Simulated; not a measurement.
## NaF (001) on NbC(001): work function and capacitance

How does NaF (001) on NbC(001) act as a gate dielectric or work-function layer?

Main program and level: unnamed code; plane-wave DFT, LDA, built-in PAW.

## Step 1: Starting point

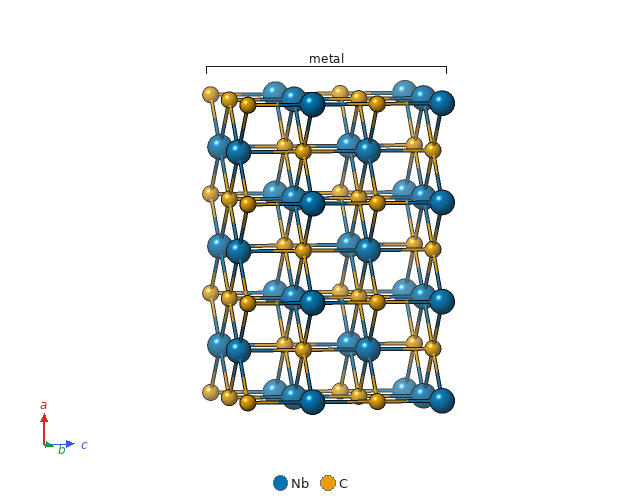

The starting structure, seen from the side, with the c axis across the page (niobium blue, carbon orange). 3×2×1 cells are drawn. Some periodic images of atoms are drawn too.

The cell holds 8 atoms: 4 Nb and 4 C. Its edges and angles: a = 3.274 Å, b = 3.274 Å, c = 24.519 Å, α = 90.0°, β = 90.0°, γ = 90.0°. Vacuum lies along c.

Structure file:

```cif
data_structure
_symmetry_space_group_name_H-M 'P 1'
_symmetry_Int_Tables_number 1
_cell_length_a 3.2739
_cell_length_b 3.2739
_cell_length_c 24.5190
_cell_angle_alpha 90.000
_cell_angle_beta 90.000
_cell_angle_gamma 90.000
_cell_volume 262.81
loop_
_atom_site_label
_atom_site_type_symbol
_atom_site_fract_x
_atom_site_fract_y
_atom_site_fract_z
_atom_site_occupancy
Nb1 Nb 0.50000 0.50000 0.36706 1
C2 C 0.00000 0.00000 0.36706 1
Nb3 Nb 0.00000 0.00000 0.45569 1
C4 C 0.50000 0.50000 0.45569 1
Nb5 Nb 0.50000 0.50000 0.54431 1
C6 C 0.00000 0.00000 0.54431 1
Nb7 Nb 0.00000 0.00000 0.63294 1
C8 C 0.50000 0.50000 0.63294 1
```

## Step 2: The bare metal

The metal alone, strained to the film's lattice, gives the work function from which the change is counted. The dipole correction removes the false field that a one-sided slab makes across the periodic vacuum, so each face gets a flat vacuum level of its own.

File input.yaml:

```yaml
crystal:
  lattice:
    - [3.2739044, 0.0, 0.0]
    - [0.0, 3.2739044, 0.0]
    - [0.0, 0.0, 24.5189853842]
  atoms:
    - { symbol: Nb, position: [0.5, 0.5, 0.367062497] }
    - { symbol: C, position: [0.0, 0.0, 0.367062497] }
    - { symbol: Nb, position: [0.0, 0.0, 0.455687499] }
    - { symbol: C, position: [0.5, 0.5, 0.455687499] }
    - { symbol: Nb, position: [0.5, 0.5, 0.544312501] }
    - { symbol: C, position: [0.0, 0.0, 0.544312501] }
    - { symbol: Nb, position: [0.0, 0.0, 0.632937503] }
    - { symbol: C, position: [0.5, 0.5, 0.632937503] }
kpoints:
  mp_grid: { grid: [10, 10, 1] }
hamiltonian:
  xc: lda
scf:
  occupations: { method: fermi_dirac, width: 0.1 }
  convergence: { dr2_threshold: 1.0e-09 }
efield:
  axis: 3
  dipole_correction: true
  ramp_position: 0.97
  ramp_width: 0.06
relax:
  f_tol: 0.01
  max_steps: 90
  constraints: [{ sites: [0, 1, 2, 3] }]
output:
  write_potential: true
  write_density: true
  volumetric_format: npy
```

Command:

```console
$ dft run input.yaml --threads 4 --pin off --max-ram 12288MiB --backend cpu --events-out ev --progress --plain --runs-dir out
```

Numbers of over 12 decimals in the logs are rounded to 6 here.

What it wrote:

```text
Engine: dft, aarch64-unknown-linux-gnu
Pseudopotentials: kind: paw
Pseudopotential: Nb, paw, valence charge 13, recommended cutoff 420 eV (normal), Nb.paw
Pseudopotential: C, paw, valence charge 4, recommended cutoff 420 eV (normal), C.paw
Functional definition: SPW92
  exchange = slater_x
  correlation = pw_c
Crystal: 8 atoms, lattice volume = 262.806 Å³
Basis set: ecut = 420 eV, 5185 PW (Γ)
Bands: 42, of which v1, the nominal top of the filled ones, is band 34 counted from 1 (33 counted from 0)
Symmetry: 8 space group operations
k-points: 21 of 100
Non-local potential: Nb, projectors of the file, l = 0: 3, l = 1: 2, l = 2: 2, l = 3: 1
Non-local potential: C, projectors of the file, l = 0: 2, l = 1: 2, l = 2: 1
PAW form: soft (Blöchl's): semilocal exchange-correlation on the pseudo side does not see the compensation charge
PAW frozen core: Nb, regenerated for the run's functional, and the local potential with it (the file was generated under x = pbe(κ = 0.804, μ = 0.219515), c = pbe(β = 0.066725))
PAW frozen core: C, regenerated for the run's functional, and the local potential with it (the file was generated under x = pbe(κ = 0.804, μ = 0.219515), c = pbe(β = 0.066725))
PAW one-centre angular grid: Nb, 590 points (default); XC on 64 Gauss nodes
PAW one-centre angular grid: C, 110 points (default); XC on 64 Gauss nodes
Initial density: superposition of atomic densities (neutral atoms: chi_scale 0, normalization atom), corrected by the library's trained network
Initial wavefunctions: pseudopotential atomic-orbital guess
Functional: x = slater, c = lda
SCF iter   1: F=—  HF=-18743.537221 eV  |F-HF|=—  |Δ(HF+E_count)|=         —  Δρ=5.21e-3  dr2=1.00e-1  ethr=1.77e-3  p=0.000 e·Å  D=2.36e-14 V/Å  ΔV_dip=-0.00 eV  dr2_dipole=1.18e-8  V_vac-E_F(+/−)=3.79/3.79 eV  ⟨swp⟩=7.6  Hψ=4159  notcnv=0
efield: sawtooth ramp at fractional position 0.9700 (set: `efield.ramp_position`, or a place that a band, a saddle search or an elastic batch's reference lends), width 0.0600; the density the first Hamiltonian is built on has a dipole p = 0.000 e·Å; the dipole correction subtracts the counter field D = 2.36e-14 V/Å, which shifts the + side's vacuum level by -0.00 eV against the − side's; the planar-averaged density in the ramp window peaks in size at 1.4e-5 e/Å³
preconditioner: auto → LDOS  [metal: Δε(μ)=0.012 eV  Ē_g=6.558 eV  σ=0.100 eV  W_gap=0.03  n_scr=52 (ndim 8)  ℏωp=13.7 eV  f_vac=0.574  D(μ)=3.95/eV (n_scr^D=12)  β→1.0]
SCF iter   2: F=—  HF=-18743.537396 eV  |F-HF|=—  |Δ(HF+E_count)|=   1.75e-4  Δρ=4.39e-3  dr2=7.22e-2  ethr=1.47e-4  p=-0.000 e·Å  D=-2.49e-6 V/Å  ΔV_dip=0.00 eV  dr2_dipole=4.46e-12  V_vac-E_F(+/−)=3.81/3.81 eV  ⟨swp⟩=2.0  Hψ=1567  notcnv=0
SCF iter   3: F=—  HF=-18743.524443 eV  |F-HF|=—  |Δ(HF+E_count)|=   1.30e-2  Δρ=1.01e-3  dr2=3.99e-3  ethr=1.06e-4  p=-0.000 e·Å  D=-5.90e-7 V/Å  ΔV_dip=0.00 eV  dr2_dipole=7.44e-9  V_vac-E_F(+/−)=3.80/3.80 eV  ⟨swp⟩=2.0  Hψ=1256  notcnv=0
SCF iter   4: F=—  HF=-18743.523789 eV  |F-HF|=—  |Δ(HF+E_count)|=   6.54e-4  Δρ=1.16e-4  dr2=9.81e-5  ethr=5.87e-6  p=0.000 e·Å  D=6.96e-7 V/Å  ΔV_dip=-0.00 eV  dr2_dipole=7.43e-9  V_vac-E_F(+/−)=3.80/3.80 eV  ⟨swp⟩=3.0  Hψ=1353  notcnv=0
SCF iter   5: F=—  HF=-18743.523808 eV  |F-HF|=—  |Δ(HF+E_count)|=   1.88e-5  Δρ=3.12e-5  dr2=5.29e-6  ethr=1.44e-7  p=0.000 e·Å  D=3.80e-7 V/Å  ΔV_dip=-0.00 eV  dr2_dipole=5.24e-11  V_vac-E_F(+/−)=3.80/3.80 eV  ⟨swp⟩=2.4  Hψ=1441  notcnv=0
SCF iter   6: F=—  HF=-18743.524086 eV  |F-HF|=—  |Δ(HF+E_count)|=   2.78e-4  Δρ=1.12e-5  dr2=5.09e-7  ethr=7.79e-9  p=0.000 e·Å  D=2.21e-7 V/Å  ΔV_dip=-0.00 eV  dr2_dipole=2.93e-10  V_vac-E_F(+/−)=3.79/3.79 eV  ⟨swp⟩=2.8  Hψ=1763  notcnv=0
SCF iter   7: F=—  HF=-18743.524086 eV  |F-HF|=—  |Δ(HF+E_count)|=   4.63e-7  Δρ=2.40e-6  dr2=7.27e-8  ethr=7.49e-10  p=0.000 e·Å  D=6.72e-8 V/Å  ΔV_dip=-0.00 eV  dr2_dipole=2.05e-10  V_vac-E_F(+/−)=3.79/3.80 eV  ⟨swp⟩=2.1  Hψ=1336  notcnv=0
SCF iter   8: F=—  HF=-18743.524086 eV  |F-HF|=—  |Δ(HF+E_count)|=   1.18e-8  Δρ=1.09e-6  dr2=6.33e-9  ethr=1.07e-10  p=0.000 e·Å  D=6.97e-8 V/Å  ΔV_dip=-0.00 eV  dr2_dipole=5.84e-11  V_vac-E_F(+/−)=3.80/3.80 eV  ⟨swp⟩=2.3  Hψ=1276  notcnv=0
SCF iter   9: F=—  HF=-18743.524086 eV  |F-HF|=—  |Δ(HF+E_count)|=   9.08e-9  Δρ=7.44e-7  dr2=2.84e-9  ethr=1.47e-12  p=-0.000 e·Å  D=-1.66e-8 V/Å  ΔV_dip=0.00 eV  dr2_dipole=2.70e-10  V_vac-E_F(+/−)=3.80/3.80 eV  ⟨swp⟩=9.8  Hψ=6117  notcnv=0
SCF iter  10: F=-18743.524086 eV  HF=-18743.524086 eV  |F-HF|=7.28e-11  |Δ(HF+E_count)|=  2.95e-10  Δρ=1.89e-7  dr2=1.94e-10  ethr=1.47e-12  p=0.000 e·Å  D=7.24e-9 V/Å  ΔV_dip=-0.00 eV  dr2_dipole=5.69e-12  V_vac-E_F(+/−)=3.80/3.80 eV  ⟨swp⟩=6.7  Hψ=5509  notcnv=0
SCF 1 converged in 10 iterations: F = -18743.524086 eV  dr2 = 1.94e-10
  greatest PAW one-centre occupation: 0.997 electrons in one spin orbital (limit 2), on the Nb atom at site 2 (counted from 0), in its partial waves of l = 0
relax step   1: F+E_penalty+E_count = -18743.52408607 eV  Δ(F+E_penalty+E_count) = +0.000e0 eV  max|allowed force component| = 2.641e0 eV/Å  Δτ_max = 0.0000 Å  (10 SCF iters, accepted)
Initial density: handed on by an earlier stage of this run
Initial wavefunctions: those handed on with the density
iter 1 solved again at ethr=9.52e-4 eV; its pass at ethr=3.10e-3 eV (dr2=6.47e-1 eV) is discarded
SCF iter   1: F=—  HF=-18743.686355 eV  |F-HF|=—  |Δ(HF+E_count)|=         —  Δρ=1.05e-2  dr2=7.02e-1  ethr=9.52e-4  p=0.000 e·Å  D=1.60e-7 V/Å  ΔV_dip=-0.00 eV  dr2_dipole=2.43e-1  V_vac-E_F(+/−)=3.87/3.87 eV  ⟨swp⟩=1.5  Hψ=3517  notcnv=0
efield: sawtooth ramp at fractional position 0.9700 (set: `efield.ramp_position`, or a place that a band, a saddle search or an elastic batch's reference lends), width 0.0600; the density the first Hamiltonian is built on has a dipole p = 0.000 e·Å; the dipole correction subtracts the counter field D = 1.60e-7 V/Å, which shifts the + side's vacuum level by -0.00 eV against the − side's; the planar-averaged density in the ramp window peaks in size at 6.6e-7 e/Å³
eigensolver tolerance schedule calibrated: the retry pair's looser diagonalisation under-reported the residual by θ = 0.08 (0.15/decade); ethr = c·dr2/N_el runs at the constant in force after the calibration composes with the one it found (an armed cap, an earlier calibration), c = 4.3e-2
preconditioner: auto → LDOS  [metal: Δε(μ)=0.022 eV  Ē_g=6.676 eV  σ=0.100 eV  W_gap=0.05  n_scr=52 (ndim 8)  ℏωp=13.7 eV  f_vac=0.580  D(μ)=3.62/eV (n_scr^D=12)  β→1.0]
[...]
SCF iter   8: F=—  HF=-18743.746313 eV  |F-HF|=—  |Δ(HF+E_count)|=   7.93e-8  Δρ=1.97e-6  dr2=1.55e-8  ethr=1.19e-10  p=-0.019 e·Å  D=-1.30e-2 V/Å  ΔV_dip=0.32 eV  dr2_dipole=4.61e-11  V_vac-E_F(+/−)=4.07/3.75 eV  ⟨swp⟩=3.1  Hψ=1854  notcnv=0
SCF iter   9: F=-18743.746313 eV  HF=-18743.746313 eV  |F-HF|=1.23e-9  |Δ(HF+E_count)|=   5.23e-9  Δρ=5.17e-7  dr2=9.82e-10  ethr=1.47e-12  p=-0.019 e·Å  D=-1.30e-2 V/Å  ΔV_dip=0.32 eV  dr2_dipole=5.00e-12  V_vac-E_F(+/−)=4.06/3.75 eV  ⟨swp⟩=7.3  Hψ=6412  notcnv=0
SCF 3 converged in 9 iterations: F = -18743.746313 eV  dr2 = 9.82e-10
relax step   3: F+E_penalty+E_count = -18743.74631301 eV  Δ(F+E_penalty+E_count) = -1.273e-1 eV  max|allowed force component| = 4.248e-1 eV/Å  Δτ_max = 0.0683 Å  (9 SCF iters, accepted)
[...]
relax step   4: F+E_penalty+E_count = -18743.75206566 eV  Δ(F+E_penalty+E_count) = -5.753e-3 eV  max|allowed force component| = 9.984e-2 eV/Å  Δτ_max = 0.0318 Å  (8 SCF iters, accepted)
[...]
relax step   5: F+E_penalty+E_count = -18743.75244249 eV  Δ(F+E_penalty+E_count) = -3.768e-4 eV  max|allowed force component| = 3.813e-2 eV/Å  Δτ_max = 0.0144 Å  (8 SCF iters, accepted)
SCF iter   1: F=—  HF=-18743.752728 eV  |F-HF|=—  |Δ(HF+E_count)|=         —  Δρ=5.48e-4  dr2=2.02e-3  ethr=3.15e-5  p=-0.020 e·Å  D=-1.40e-2 V/Å  ΔV_dip=0.34 eV  dr2_dipole=1.39e-4  V_vac-E_F(+/−)=4.08/3.73 eV  ⟨swp⟩=2.3  Hψ=1506  notcnv=0
efield: sawtooth ramp at fractional position 0.9700 (set: `efield.ramp_position`, or a place that a band, a saddle search or an elastic batch's reference lends), width 0.0600; the density the first Hamiltonian is built on has a dipole p = -0.020 e·Å; the dipole correction subtracts the counter field D = -1.40e-2 V/Å, which shifts the + side's vacuum level by +0.34 eV against the − side's; the planar-averaged density in the ramp window peaks in size at 1.1e-6 e/Å³
preconditioner: auto → LDOS  [metal: Δε(μ)=0.047 eV  Ē_g=6.662 eV  σ=0.100 eV  W_gap=0.12  n_scr=52 (ndim 8)  ℏωp=13.7 eV  f_vac=0.577  D(μ)=3.60/eV (n_scr^D=12)  β→1.0]
SCF iter   2: F=—  HF=-18743.752526 eV  |F-HF|=—  |Δ(HF+E_count)|=   2.02e-4  Δρ=2.93e-4  dr2=3.18e-4  ethr=2.98e-6  p=-0.020 e·Å  D=-1.41e-2 V/Å  ΔV_dip=0.35 eV  dr2_dipole=2.82e-6  V_vac-E_F(+/−)=4.08/3.73 eV  ⟨swp⟩=2.0  Hψ=1448  notcnv=0
SCF iter   3: F=—  HF=-18743.752452 eV  |F-HF|=—  |Δ(HF+E_count)|=   7.40e-5  Δρ=7.83e-5  dr2=3.19e-5  ethr=4.68e-7  p=-0.020 e·Å  D=-1.40e-2 V/Å  ΔV_dip=0.34 eV  dr2_dipole=1.66e-7  V_vac-E_F(+/−)=4.08/3.74 eV  ⟨swp⟩=2.8  Hψ=1647  notcnv=0
SCF iter   4: F=—  HF=-18743.752446 eV  |F-HF|=—  |Δ(HF+E_count)|=   5.18e-6  Δρ=1.46e-5  dr2=8.58e-7  ethr=4.69e-8  p=-0.020 e·Å  D=-1.40e-2 V/Å  ΔV_dip=0.34 eV  dr2_dipole=9.23e-10  V_vac-E_F(+/−)=4.08/3.74 eV  ⟨swp⟩=2.7  Hψ=1501  notcnv=0
SCF iter   5: F=—  HF=-18743.752726 eV  |F-HF|=—  |Δ(HF+E_count)|=   2.80e-4  Δρ=3.58e-6  dr2=4.74e-8  ethr=1.26e-9  p=-0.020 e·Å  D=-1.40e-2 V/Å  ΔV_dip=0.34 eV  dr2_dipole=3.29e-9  V_vac-E_F(+/−)=4.08/3.74 eV  ⟨swp⟩=2.0  Hψ=1537  notcnv=0
SCF iter   6: F=—  HF=-18743.752726 eV  |F-HF|=—  |Δ(HF+E_count)|=   6.57e-8  Δρ=1.35e-6  dr2=8.09e-9  ethr=6.96e-11  p=-0.020 e·Å  D=-1.40e-2 V/Å  ΔV_dip=0.34 eV  dr2_dipole=2.40e-9  V_vac-E_F(+/−)=4.08/3.74 eV  ⟨swp⟩=2.9  Hψ=1720  notcnv=0
SCF iter   7: F=—  HF=-18743.752726 eV  |F-HF|=—  |Δ(HF+E_count)|=   1.02e-8  Δρ=3.77e-7  dr2=1.14e-9  ethr=1.19e-11  p=-0.020 e·Å  D=-1.40e-2 V/Å  ΔV_dip=0.34 eV  dr2_dipole=5.69e-10  V_vac-E_F(+/−)=4.08/3.74 eV  ⟨swp⟩=2.0  Hψ=1223  notcnv=0
SCF iter   8: F=-18743.752726 eV  HF=-18743.752726 eV  |F-HF|=3.64e-12  |Δ(HF+E_count)|=  1.64e-10  Δρ=1.57e-7  dr2=7.64e-11  ethr=1.47e-12  p=-0.020 e·Å  D=-1.40e-2 V/Å  ΔV_dip=0.34 eV  dr2_dipole=9.67e-12  V_vac-E_F(+/−)=4.08/3.74 eV  ⟨swp⟩=8.6  Hψ=5572  notcnv=0
SCF 6 converged in 8 iterations: F = -18743.752726 eV  dr2 = 7.64e-11
relax step   6: F+E_penalty+E_count = -18743.75272611 eV  Δ(F+E_penalty+E_count) = -2.836e-4 eV  max|allowed force component| = 9.502e-4 eV/Å  Δτ_max = 0.0061 Å  (8 SCF iters, accepted)
NSCF: frozen V_eff on 21 k-points
the band table was solved once a step of the walk had ended and its energy, with any forces and stress, was formed, with the checks that follow a solve (4060 applications of the Hamiltonian). They found nothing against the state; the energy, forces and stress were not computed again (output.eigenvalues in the input reference)
WARN: The output density's exchange-correlation potential varies sharply where the density is thin. Do not read a vacuum level from v_tot or v_xc, or from such a field of the output density. On a cell that repeats whose density bears no net charge and no dipole along the vacuum's axis use v_es (v_loc + v_h of the components); under efield.dipole_correction with no amplitude use v_es + v_field, which holds any externa [...]
SCF converged after 8 iterations
Free energy (F): -18743.752726 eV
Harris-Foulkes:  -18743.752726 eV  (|F-HF|=3.64e-12)
Internal energy: -18743.632276 eV  (E = F + TS)
E sigma→0 (E₀):  -18743.692501 eV
Entropy (-TS):   -0.120450 eV (-15.056 meV/atom)
Fermi energy:    3.764097 eV
Dipole field:    D = -0.013961 V/Å  (p = -0.020276 e·Å, saw-weighted, corrected)
Work function:   Φ+ = 4.0781 eV   Φ− = 3.7358 eV
Levels:          The Fermi level and band energies are counted from a zero that moves with the ramp; work functions are not
--- Per-component energies (eV) ---
  E_band       = -1136.630516
  E_kinetic    = 1914.291944
  E_local      = -71655.279556  (includes V_loc(G=0)·N_el)
  E_nonlocal   = 599.405403
  E_hartree    = 34776.270553
  E_xc         = -884.029079
  E_vxc        = -1081.903904  (∫ρ·V_xc dr)
  E_paw        = -12221.393005  (= ΣΔE_a)
  E_vpaw       = -465.659939  (= ΣTr[D̂ρ^β])
  E_aug_tail   = 0.000055  (compensation charges beyond the density's cutoff)
  E_efield     = 0.000142  (sawtooth field / dipole correction)
  E_vefield    = -0.025388  (∫n·V_field dr)
  E_ewald      = 28725.147162
  E_core_change = 1.954107  (= ΣΔE_core)
  E_smearing   = -0.120450  (= −TS)
  E_closure    = -0.000000  (closes the sum)
  Σ components = -18743.752726   (vs F -18743.752726, Δ=0.00e0)
--- Forces (eV/Å), atoms counted from 1 ---
  atom   1  Nb     0.00000000     0.00000000     2.75547013
  atom   2  C      0.00000000     0.00000000    -1.11769419
  atom   3  Nb     0.00000000     0.00000000     0.30311385
  atom   4  C      0.00000000     0.00000000    -1.94352832
  atom   5  Nb    -0.00000000     0.00000000     0.00059165
  atom   6  C      0.00000000     0.00000000     0.00059849
  atom   7  Nb    -0.00000000     0.00000000     0.00095016
  atom   8  C      0.00000000     0.00000000     0.00059481
  max |Σ_I F_I| component: 9.66e-5 eV/Å
--- Band table (eV; the first three rows and the last of 21) ---
  k-point 0: bands = [... 30 lower, 1.8454, 2.0638, 2.0638, 2.6747, 3.3006, 3.3006, 3.8078, 3.8081, ... 4 higher]
  k-point 1: bands = [... 30 lower, 1.7858, 2.1205, 2.3367, 2.4324, 2.5531, 3.3757, 3.4440, 3.8815, ... 4 higher]
  k-point 2: bands = [... 30 lower, 1.0585, 1.2682, 2.7413, 3.0013, 3.1966, 3.3626, 3.8303, 4.0728, ... 4 higher]
  k-point 20: bands = [... 30 lower, 2.0777, 2.0777, 2.3486, 2.6302, 4.1779, 4.1779, 5.6511, 6.0030, ... 4 higher]
--- Relaxed structure (6 steps of the walk, 6 accepted, 0 SCFs on fresh bases) ---
  F+E_penalty+E_count = -18743.75272611 eV   max|allowed force component| = 9.502e-4 eV/Å
  atoms:
    - { symbol: Nb, position: [0.5, 0.5, 0.367062497] }
    - { symbol: C, position: [0.0, 0.0, 0.367062497] }
    - { symbol: Nb, position: [0.0, 0.0, 0.455687] }
    - { symbol: C, position: [0.5, 0.5, 0.455687] }
    - { symbol: Nb, position: [0.5, 0.5, 0.542776] }
    - { symbol: C, position: [0, 0.0, 0.546034] }
    - { symbol: Nb, position: [0, 0.0, 0.627994] }
    - { symbol: C, position: [0.5, 0.5, 0.633526] }
```

Wall time 35 s (4 threads of Arm Neoverse V1, shared host); peak memory 0.6 GiB.

The steps of the relaxation:

| step | energy less that of the first step (eV) | largest force component (eV/Å) |
| --- | --- | --- |
| 1 | 0.0000 | 2.6407 |
| 2 | -0.0949 | 2.0099 |
| 3 | -0.2222 | 0.4248 |
| 4 | -0.2280 | 0.0998 |
| 5 | -0.2284 | 0.0381 |
| 6 | -0.2286 | 0.0009 |

The run keeps the 8 symmetry operations that it works with, so distortions that break them were not tested.

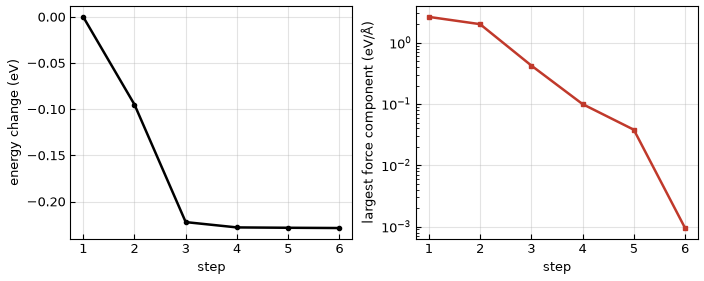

Energy and largest force along the relaxation.

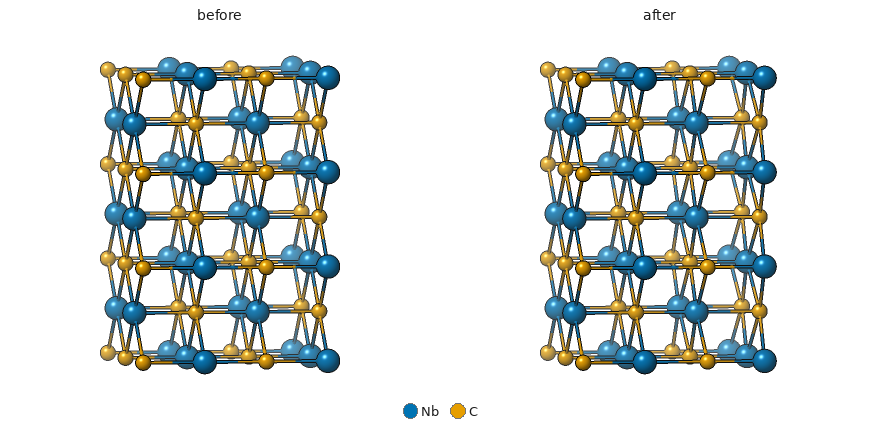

Before and after, at one scale.

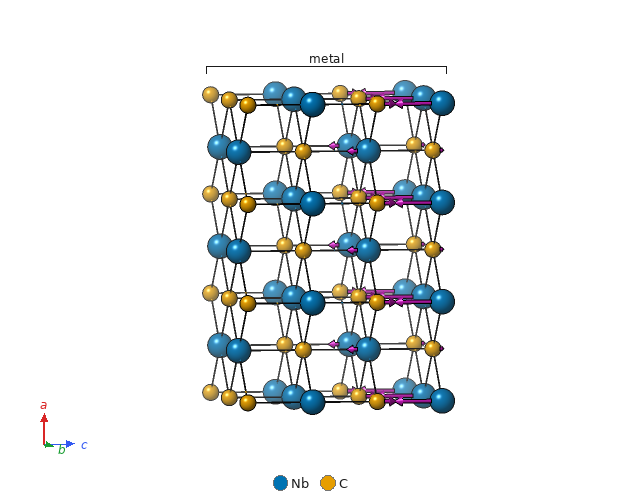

Displacements in the relaxation, exaggerated; the longest in the cell stands for 0.12 Å. 3×2×1 cells are drawn. Some periodic images of atoms are drawn too.

The atoms that moved most (Å):

| atom | dx | dy | dz | length |
| --- | --- | --- | --- | --- |
| Nb7 | 0.000 | 0.000 | -0.121 | 0.121 |
| C6 | 0.000 | 0.000 | 0.042 | 0.042 |
| Nb5 | 0.000 | 0.000 | -0.038 | 0.038 |
| C8 | 0.000 | 0.000 | 0.014 | 0.014 |

Numbers from this step:

- energy at zero smearing: -18743.6925 eV
- work function, upper face: 4.078 eV
- work function, lower face: 3.736 eV
- dipole along the normal: -0.02028 e·Å
- step between the vacuum levels: 0.3423 eV

Running mean over 2.173 and then 2.315 Å of the planar mean; the ramp of the sawtooth is left out. Table of electron's electrostatic potential energy less the Fermi level by z:

| z (Å) | electron's electrostatic potential energy less the Fermi level (eV) |
| --- | --- |
| 3 | 3.74 |
| 4 | 3.73 |
| 5 | 3.72 |
| 6 | 3.49 |
| 7 | 1.14 |
| 8 | -4.78 |
| 9 | -10.2 |
| 10 | -11.8 |
| 11 | -12.0 |
| 12 | -12.1 |
| 13 | -12.2 |
| 14 | -12.3 |
| 15 | -11.6 |
| 16 | -7.35 |
| 17 | -0.929 |
| 18 | 3.35 |
| 19 | 4.03 |
| 20 | 4.07 |
| 21 | 4.08 |

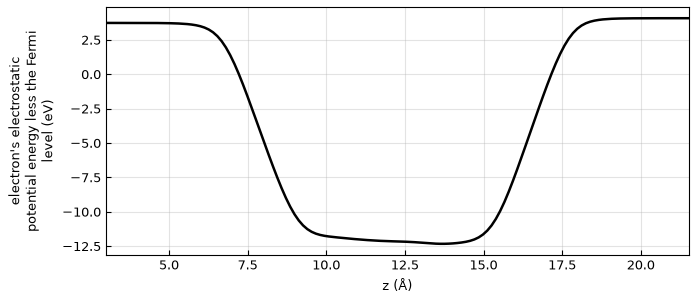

Electron's electrostatic potential energy less the Fermi level, plotted against z.

The relaxation took 6 steps and lowered the energy by 0.23 eV; the largest force on the free atoms ends at 9.5e-4 eV/Å.

The work function of the upper face is 4.08 eV.

(Part 1 of 5 ends here.)

[Logs are printed without paths, hosts, clocks, repeated set-up lines and the standing remarks that a program may print on its own settings, such as how far it seeks lower states.]

[Hosts, paths, dates, database ids (printed as entryN), source tags and the programs' standing remarks are cut or masked in the printed files.]

[Maps of the electrostatic potential energy from the program leave out the sawtooth potential of an applied field or a dipole correction, so their vacuum need not be flat; planar profiles and work functions include it.]
